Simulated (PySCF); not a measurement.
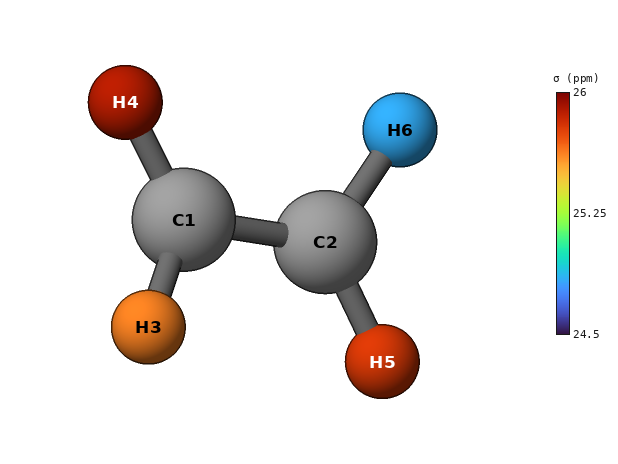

Atoms are coloured by their isotropic NMR shieldings (H only, the others grey). Geometry: a frame of a GFN2-xTB molecular-dynamics simulation, not a minimum. Method: GIAO PBE0/pcSseg-1 NMR shielding, non-relativistic, gas phase (PySCF 2.14.0).

> Which H atom is the most shielded (lowest chemical shift)?

H4 (25.87 ppm).

> Which H atom is the least shielded (highest chemical shift)?

H6 (24.85 ppm).

> How wide is the range of H shifts?

1.02 ppm.

Give the isotropic NMR shieldings of the H atoms atom by atom.

| atom | σ (ppm) |
| --- | --- |
| H3 | 25.62 |
| H4 | 25.87 |
| H5 | 25.78 |
| H6 | 24.85 |

Timing: the PBE0/pcSseg-1 NMR shielding run behind this (6 atoms in its input) took 3.2 s (wall time) on one thread (processor not recorded).
